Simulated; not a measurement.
# CsPbCl3 (model cell, started as cubic perovskite with Pb in the octahedra): following an unstable mode, part 2 of 3

Wanted: the energy along a soft mode of CsPbCl3 (model cell, started as cubic perovskite with Pb in the octahedra) and the structure at the end.

DFT PBEsol, scalar-relativistic, plane waves, PAW; PAW set soft_1.

So far, highest frequency on the path or at a solved wavevector (cm⁻¹): step 2 (the dispersion) 263. Also lowest frequency on the path (cm⁻¹): step 2 -47.9.

## Step 5: Energy along the mode, all amplitudes (two of the runs are shown above)

An imaginary frequency means negative curvature, so the energy should fall and then rise again as anharmonic terms take over.

Numbers from this step:

| Property | Result |
| --- | --- |
| depth at the lowest point sampled | 10.29 meV/atom |
| largest atomic shift at that point | 0.6 Å |

Table of energy from the parent by largest atomic shift:

| largest atomic shift (Å) | energy from the parent (meV/atom) |
| --- | --- |
| 0.000 | 0 |
| 0.040 | -0.095 |
| 0.080 | -0.379 |
| 0.140 | -1.14 |
| 0.220 | -2.68 |
| 0.320 | -5.17 |
| 0.450 | -8.45 |
| 0.600 | -10.3 |

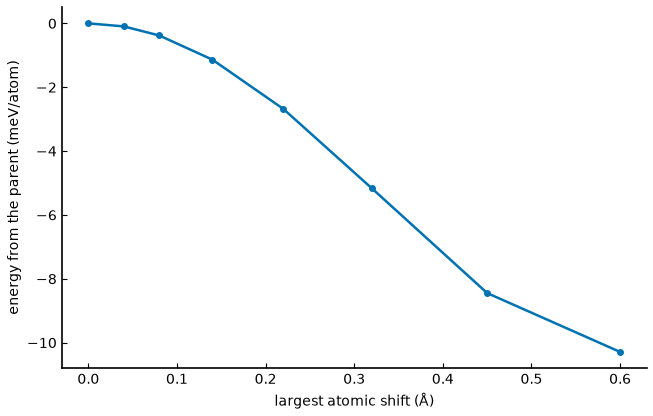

Energy from the parent against largest atomic shift.

Displacement at unit largest shift by atom:

| atom | x (Å) | y (Å) | z (Å) | size |
| --- | --- | --- | --- | --- |
| Cs1 | 0.00 | 0.00 | 0.00 | 0.00 |
| Cs2 | 0.00 | 0.00 | 0.00 | 0.00 |
| Pb3 | 0.00 | 0.00 | 0.00 | 0.00 |
| Pb4 | 0.00 | 0.00 | 0.00 | 0.00 |
| Cl5 | -1.00 | 0.00 | 0.00 | 1.00 |
| Cl6 | 1.00 | 0.00 | 0.00 | 1.00 |
| Cl7 | 0.00 | 0.00 | 0.00 | 0.00 |
| Cl8 | 0.00 | 0.00 | 0.00 | 0.00 |
| Cl9 | 0.00 | 0.00 | 1.00 | 1.00 |
| Cl10 | 0.00 | 0.00 | -1.00 | 1.00 |

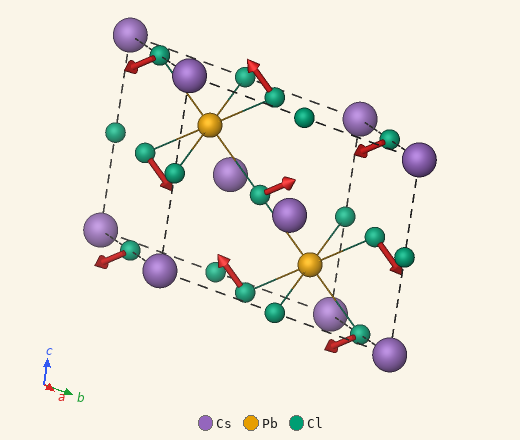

Displacement at unit largest shift as arrows, the longest 1 Å. Some periodic images of atoms are drawn too.

The lowest of the steps tried is the last one, at 0.6 Å, 10.3 meV/atom below the parent; the bottom of the well need not coincide with a step.

## Step 6: Relaxation from the frozen mode

Starting from the lowest point found, all atoms and the cell are let go, so that strain and other modes of the same symmetry can join in.

The input, input.yaml:

```yaml
crystal:
  lattice:
    - [5.6185982474, 5.6185982474, 0.0]
    - [5.6185982474, 0.0, 5.6185982474]
    - [5.6185982474, 0.0, -5.6185982474]
  atoms:
    - { symbol: Cs, position: [0.0, 0.0, 0.0] }
    - { symbol: Cs, position: [0.0, 0.5, 0.5] }
    - { symbol: Pb, position: [0.5, 0.25, 0.75] }
    - { symbol: Pb, position: [0.5, 0.75, 0.25] }
    - { symbol: Cl, position: [0.5, -0.0533941006, -0.0533941006] }
    - { symbol: Cl, position: [0.5, 0.5533941006, 0.5533941006] }
    - { symbol: Cl, position: [0.0, 0.5, 0.0] }
    - { symbol: Cl, position: [0.0, 0.0, 0.5] }
    - { symbol: Cl, position: [0.5, 0.0533941006, 0.4466058994] }
    - { symbol: Cl, position: [0.5, 0.4466058994, 0.0533941006] }
kpoints:
  mp_grid: { grid: [6, 6, 6] }
hamiltonian:
  xc: pbesol
  pseudopotentials: { kind: paw, paw: { folder: soft_1 }, xc_functional: pbe }
scf:
  occupations: { method: fixed }
output:
  forces: true
  stress: true
  eigenvalues: true
relax:
  adjacent_minimum: "off"
  f_tol: 0.002
  max_steps: 120
  cell: { stress_tol: 0.03 }
```

Run with:

```console
> dft run input.yaml --threads 4 --pin off --max-ram 16384MiB --backend cpu --events-out ev --progress --plain --runs-dir out
```

Numbers of over 12 decimals in the logs are rounded to 6 here.

Log:

```text
[...]
Crystal: 10 atoms, lattice volume = 354.743 Å³
Basis set: ecut = 420 eV, 6879 PW (Γ), exchange–correlation on 108×108×108 points (8 copies of the dense FFT grid, shifted against one another)
Bands: 54, of which v1, the nominal top of the filled ones, is band 44 counted from 1 (43 counted from 0)
Symmetry: 16 space group operations
[...]
k-points: 30 of 216
[...]
SCF iter   1: F=—  HF=-41068.498300 eV  |F-HF|=—  |Δ(HF+E_count)|=         —  Δρ=2.46e-2  dr2=5.05e0  ethr=3.10e-3  ⟨swp⟩=6.1  Hψ=6122  notcnv=0  defer=194
[...]
SCF iter   8: F=-41066.067518 eV  HF=-41066.067518 eV  |F-HF|=1.62e-8  |Δ(HF+E_count)|=   9.30e-8  Δρ=2.04e-6  dr2=2.14e-8  ethr=1.14e-10  ⟨swp⟩=20.1  Hψ=11919  notcnv=0
SCF 1 converged in 8 iterations: F = -41066.067518 eV  dr2 = 2.14e-8
[...]
relax step   1: F+E_penalty+E_count = -41066.06751832 eV  Δ(F+E_penalty+E_count) = +0.000e0 eV  max|allowed force component| = 1.728e-3 eV/Å  Δτ_max = 0.0000 Å  P = -0.490 GPa  Ω = 354.743 Å³  (8 SCF iters, dr2 threshold 1.00e-7 eV, accepted)
Crystal: 10 atoms, lattice volume = 349.419 Å³
Basis set: ecut = 420 eV, 6815 PW (Γ), exchange–correlation on 108×108×108 points (8 copies of the dense FFT grid, shifted against one another)
[...]
iter 1 solved again at ethr=2.29e-6 eV; its pass at ethr=3.10e-3 eV (dr2=2.01e-3 eV) is discarded
[...]
SCF iter   5: F=-41066.094725 eV  HF=-41066.094725 eV  |F-HF|=1.28e-7  |Δ(HF+E_count)|=   1.74e-6  Δρ=5.55e-6  dr2=1.09e-7  ethr=1.14e-9  ⟨swp⟩=16.8  Hψ=10951  notcnv=0
SCF 2 converged in 5 iterations: F = -41066.094725 eV  dr2 = 1.09e-7
relax step   2: F+E_penalty+E_count = -41066.09472470 eV  Δ(F+E_penalty+E_count) = -2.721e-2 eV  max|allowed force component| = 1.959e-2 eV/Å  Δτ_max = 0.0149 Å  P = -0.186 GPa  Ω = 349.419 Å³  energy of the carried Pulay correction = +2.519e-4 eV  (5 SCF iters, dr2 threshold 1.00e-6 eV, accepted)
Crystal: 10 atoms, lattice volume = 344.767 Å³
Basis set: ecut = 420 eV, 6695 PW (Γ), exchange–correlation on 108×108×108 points (8 copies of the dense FFT grid, shifted against one another)
[...]
SCF iter   6: F=-41066.107873 eV  HF=-41066.107873 eV  |F-HF|=1.26e-8  |Δ(HF+E_count)|=   6.72e-7  Δρ=4.56e-6  dr2=7.63e-8  ethr=3.66e-10  ⟨swp⟩=17.8  Hψ=11029  notcnv=0
SCF 3 converged in 6 iterations: F = -41066.107873 eV  dr2 = 7.63e-8
[...]
relax step   3: F+E_penalty+E_count = -41066.10787304 eV  Δ(F+E_penalty+E_count) = -1.315e-2 eV  max|allowed force component| = 2.679e-2 eV/Å  Δτ_max = 0.0537 Å  P = +0.036 GPa  Ω = 344.767 Å³  energy of the carried Pulay correction = +4.766e-4 eV  (6 SCF iters, dr2 threshold 3.22e-7 eV, accepted)
[...]
relax step   4: F+E_penalty+E_count = -41066.11024718 eV  Δ(F+E_penalty+E_count) = -2.374e-3 eV  max|allowed force component| = 2.122e-4 eV/Å  Δτ_max = 0.0480 Å  P = +0.022 GPa  Ω = 343.769 Å³  energy of the carried Pulay correction = +5.255e-4 eV  (6 SCF iters, dr2 threshold 4.49e-8 eV, accepted)
[...]
relax step   5: F+E_penalty+E_count = -41066.11025235 eV  Δ(F+E_penalty+E_count) = -5.165e-6 eV  max|allowed force component| = 4.832e-8 eV/Å  Δτ_max = 0.0002 Å  P = -0.003 GPa  Ω = 344.100 Å³  energy of the carried Pulay correction = +5.091e-4 eV  (5 SCF iters, dr2 threshold 2.51e-9 eV, accepted)
[...]
SCF iter   4: F=-41066.109794 eV  HF=-41066.109794 eV  |F-HF|=1.67e-10  |Δ(HF+E_count)|=   5.07e-8  Δρ=1.03e-7  dr2=1.32e-11  ethr=1.00e-12  ⟨swp⟩=19.2  Hψ=13628  notcnv=0
SCF 6 converged in 4 iterations: F = -41066.109794 eV  dr2 = 1.32e-11
[...]
relax step   6: F+E_penalty+E_count = -41066.10979428 eV  Δ(F+E_penalty+E_count) = +4.581e-4 eV  max|allowed force component| = 2.424e-5 eV/Å  Δτ_max = 0.0000 Å  P = -0.004 GPa  Ω = 344.100 Å³  stress off target by 5.53e-3 GPa  SCF on the basis re-selected at this cell (its energy is not comparable with the rows above)  (4 SCF iters)
basis re-selected at this cell: Δ(F+E_penalty+E_count) = +4.581e-4 eV, ΔP = -0.001 GPa vs the last step (what re-selecting the basis moved, of the pressure what is left beyond the Pulay correction that the steps carried, after the strain that the cell walked since its last selection, with what the two solves' SCF thresholds leave and, on support functions, any second-order correction that the steps lacked; it is no m [...]
SCF converged after 4 iterations
Free energy (F): -41066.109794 eV
[...]
Internal energy: -41066.109794 eV  (E = F + TS)
E sigma→0 (E₀):  -41066.109794 eV
Fermi energy:    3.810942 eV
[...]
--- Forces (eV/Å), atoms counted from 1 ---
  atom   1  Cs     0.00000000     0.00000000     0.00000000
  atom   2  Cs     0.00000000     0.00000000     0.00000000
  atom   3  Pb     0.00000000    -0.00000000     0.00000000
  atom   4  Pb     0.00000000     0.00000000     0.00000000
  atom   5  Cl    -0.00002424     0.00000000     0.00000000
  atom   6  Cl     0.00002424     0.00000000     0.00000000
  atom   7  Cl     0.00000000     0.00000000     0.00000000
  atom   8  Cl     0.00000000     0.00000000     0.00000000
  atom   9  Cl     0.00000000    -0.00000000     0.00002424
  atom  10  Cl     0.00000000     0.00000000    -0.00002424
  max |Σ_I F_I| component: 2.71e-20 eV/Å
--- Stress (GPa, compression-positive) ---
       -0.003322       0.000000       0.000000
        0.000000      -0.005531       0.000000
        0.000000       0.000000      -0.003322
  P = ⅓ Tr σ = -0.0041 GPa (-0.041 kbar)
--- Band table (eV; the first three rows and the last of 30) ---
  k-point 0: bands = [... 40 lower, 1.8423, 1.8704, 1.8704, 3.8109, 5.8968, 6.1701, 6.1701, 7.6849, ... 6 higher]
  k-point 1: bands = [... 40 lower, 1.8305, 1.8480, 1.9509, 3.4680, 6.2034, 6.3798, 6.4679, 7.8764, ... 6 higher]
  k-point 2: bands = [... 40 lower, 1.7712, 1.7943, 2.0480, 2.8021, 6.8980, 6.9512, 7.1441, 8.2292, ... 6 higher]
  k-point 29: bands = [... 40 lower, 1.7306, 1.8083, 2.4949, 3.0978, 6.5646, 6.5646, 6.8109, 8.7580, ... 6 higher]
--- Relaxed structure (5 steps of the walk, 5 accepted, 1 SCFs on fresh bases) ---
  F+E_penalty+E_count = -41066.10979428 eV   max|allowed force component| = 2.424e-5 eV/Å   (the final SCF, on the basis selected at the relaxed cell)
  cell:  # Å, volume = 344.0999 Å³
    - [5.497766, 5.692226, 0]
    - [5.497766, 0.0, 5.497766]
    - [5.497766, 0.0, -5.497766]
  atoms:
    - { symbol: Cs, position: [0, 0, 0] }
    - { symbol: Cs, position: [0, 0.5, 0.5] }
    - { symbol: Pb, position: [0.5, 0.250000, 0.750000] }
    - { symbol: Pb, position: [0.5, 0.750000, 0.250000] }
    - { symbol: Cl, position: [0.5, -0.063750, -0.063750] }
    - { symbol: Cl, position: [0.5, 0.563750, 0.563750] }
    - { symbol: Cl, position: [0, 0.5, 0.0] }
    - { symbol: Cl, position: [0, 0.0, 0.5] }
    - { symbol: Cl, position: [0.5, 0.063750, 0.436250] }
    - { symbol: Cl, position: [0.5, 0.436250, 0.063750] }
```

Run time: 60 s. Hardware: 4 threads of Intel Xeon Platinum 8375C at 2.90GHz (Ice Lake), shared host; peak memory 1.1 GiB.

Step by step:

| step | energy less that of the first step (eV) | largest force component (eV/Å) | pressure (GPa) | volume (Å³) |
| --- | --- | --- | --- | --- |
| 1 | 0.0000 | 0.0017 | -0.49 | 354.74 |
| 2 | -0.0272 | 0.0196 | -0.19 | 349.42 |
| 3 | -0.0404 | 0.0268 | 0.04 | 344.77 |
| 4 | -0.0427 | 0.0002 | 0.02 | 343.77 |
| 5 | -0.0427 | 0.0000 | 0.00 | 344.10 |
| 6* | -0.0423 | 0.0000 | 0.00 | 344.10 |

Relaxation steps marked * repeat the geometry before them on a plane-wave basis chosen anew for their cell, so energy and pressure can jump there.

Forces are held to the 16 operations that the run works with; a distortion that breaks them can't arise in this run.

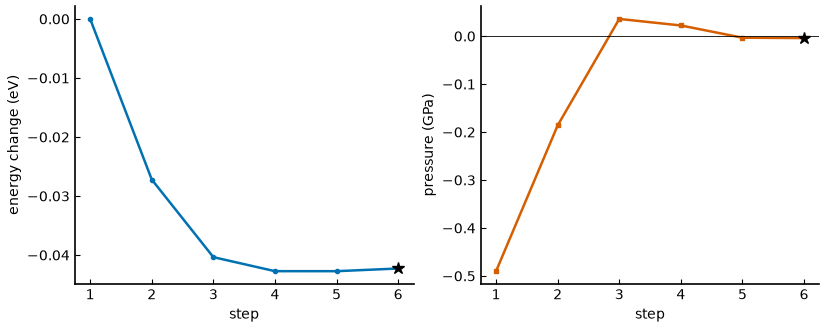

Energy and pressure along the relaxation. Stars mark steps on a basis chosen anew.

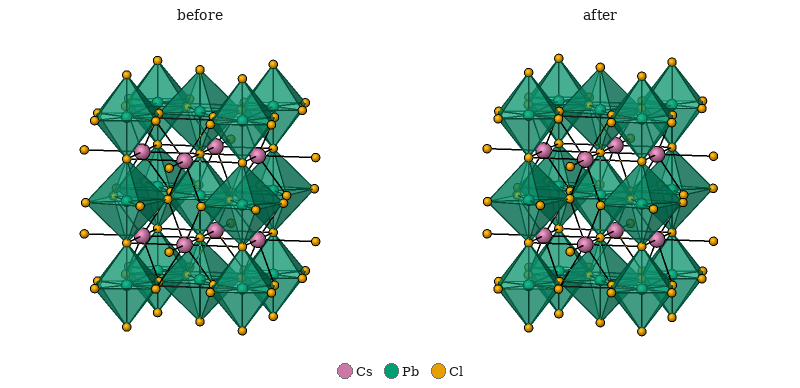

The structure before and after the relaxation, drawn at the same scale.

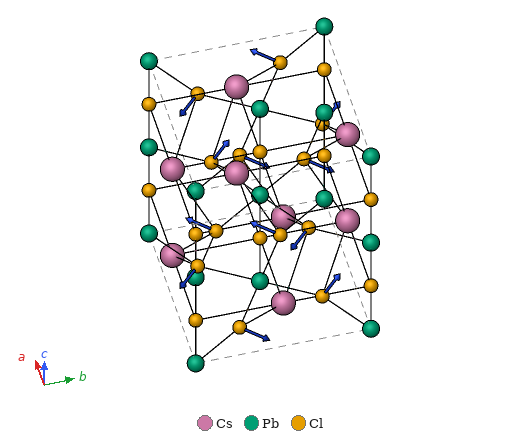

Displacements in the relaxation, exaggerated, measured against the changing cell; the longest in the cell stands for 0.11 Å. Some periodic images of atoms are drawn too.

| conventional cell, symmetrised | before | after | change |
| --- | --- | --- | --- |
| a (Å) | 7.946 | 7.775 | -2.2 % |
| b (Å) | 7.946 | 7.775 | -2.2 % |
| c (Å) | 11.237 | 11.384 | +1.3 % |
| volume (Å³/atom) | 35.47 | 34.41 | -3.0 % |

The atoms that moved most (Å, as changes of fractional coordinates times the final cell):

| atom | dx | dy | dz | length |
| --- | --- | --- | --- | --- |
| Cl6 | 0.114 | 0.000 | 0.000 | 0.114 |
| Cl9 | 0.000 | 0.000 | 0.114 | 0.114 |
| Cl10 | 0.000 | 0.000 | -0.114 | 0.114 |
| Cl5 | -0.114 | 0.000 | 0.000 | 0.114 |

Final coordinates:

```cif
data_structure
_symmetry_space_group_name_H-M 'P 1'
_symmetry_Int_Tables_number 1
_cell_length_a 7.9137
_cell_length_b 7.7750
_cell_length_c 7.7750
_cell_angle_alpha 90.000
_cell_angle_beta 60.578
_cell_angle_gamma 60.578
_cell_volume 344.10
loop_
_atom_site_label
_atom_site_type_symbol
_atom_site_fract_x
_atom_site_fract_y
_atom_site_fract_z
_atom_site_occupancy
Cs1 Cs 0.00000 0.00000 0.00000 1
Cs2 Cs 0.00000 0.50000 0.50000 1
Pb3 Pb 0.50000 0.25000 0.75000 1
Pb4 Pb 0.50000 0.75000 0.25000 1
Cl5 Cl 0.50000 0.93625 0.93625 1
Cl6 Cl 0.50000 0.56375 0.56375 1
Cl7 Cl 0.00000 0.50000 0.00000 1
Cl8 Cl 0.00000 0.00000 0.50000 1
Cl9 Cl 0.50000 0.06375 0.43625 1
Cl10 Cl 0.50000 0.43625 0.06375 1
```

Numbers from this step:

- pressure: -0.004058 GPa
- gap on the k-mesh: 2.086 eV
- volume per atom: 34.41 Å³

The distorted start has space group I4/mcm; the relaxation ends in I4/mcm.

## Step 7: The new phase in its own primitive cell

The relaxed structure is symmetrised, reduced to its primitive cell and relaxed tightly, as its phonons need.

input.yaml, the sections that differ from step 6:

```yaml
crystal:
  lattice:
    - [-3.8875073506, 3.8875073506, 5.692225754]
    - [3.8875073506, -3.8875073506, 5.692225754]
    - [3.8875073506, 3.8875073506, -5.692225754]
  atoms:
    - { symbol: Cs, position: [0.75, 0.25, 0.5] }
    - { symbol: Cs, position: [0.25, 0.75, 0.5] }
    - { symbol: Pb, position: [0.0, 0.0, 0.0] }
    - { symbol: Pb, position: [0.5, 0.5, 0.0] }
    - { symbol: Cl, position: [0.8137497122, 0.3137497122, 0.1274994243] }
    - { symbol: Cl, position: [0.1862502878, 0.6862502878, 0.8725005757] }
    - { symbol: Cl, position: [0.75, 0.75, 0.0] }
    - { symbol: Cl, position: [0.25, 0.25, 0.0] }
    - { symbol: Cl, position: [0.3137497122, 0.1862502878, 0.5] }
    - { symbol: Cl, position: [0.6862502878, 0.8137497122, 0.5] }
relax:
  adjacent_minimum: "off"
  f_tol: 0.001
  max_steps: 60
  cell: { stress_tol: 0.01 }
# kpoints, hamiltonian, scf, output: as in step 6
```

Log:

```text
[...]
Crystal: 10 atoms, lattice volume = 344.100 Å³
Basis set: ecut = 420 eV, 6695 PW (Γ), exchange–correlation on 108×108×108 points (8 copies of the dense FFT grid, shifted against one another)
Bands: 54, of which v1, the nominal top of the filled ones, is band 44 counted from 1 (43 counted from 0)
Symmetry: 16 space group operations
[...]
k-points: 30 of 216
[...]
- { symbol: Cs, position: [0.25, 0.75, 0.5] }
    - { symbol: Pb, position: [0.0, 0.0, 0.0] }
    - { symbol: Pb, position: [0.5, 0.5, 0.0] }
    - { symbol: Cl, position: [0.813750, 0.313750, 0.12749942435] }
    - { symbol: Cl, position: [0.186250, 0.686250, 0.872501] }
    - { symbol: Cl, position: [0.75, 0.75, 0.0] }
    - { symbol: Cl, position: [0.25, 0.25, 0.0] }
    - { symbol: Cl, position: [0.313750, 0.186250, 0.5] }
    - { symbol: Cl, position: [0.686250, 0.813750, 0.5] }
[key lines of the parts left out:]
SCF converged after 6 iterations
Free energy (F): -41066.109794 eV
Fermi energy:    3.810942 eV
P = ⅓ Tr σ = -0.0041 GPa (-0.041 kbar)
```

Wall time 20 s (4 threads); peak memory 1.1 GiB.

Little changed from the start: no atom moved by 0.005 Å and no cell edge by 0.1 %.

Numbers from this step:

| Property | Result |
| --- | --- |
| direct gap on mesh | 2.086 eV |

The largest force component left is 0.017 meV/Å and the pressure is -0.004 GPa, within the tolerances set. The cell now holds 34.41 Å³/atom.

(Continued in part 3 of 3.)

[Logs are printed without paths, hosts, clocks, repeated set-up lines and the standing remarks that a program may print on its own settings, such as how far it seeks lower states.]

[Hosts, paths, dates, database ids (printed as entryN), source tags and the programs' standing remarks are cut or masked in the printed files.]
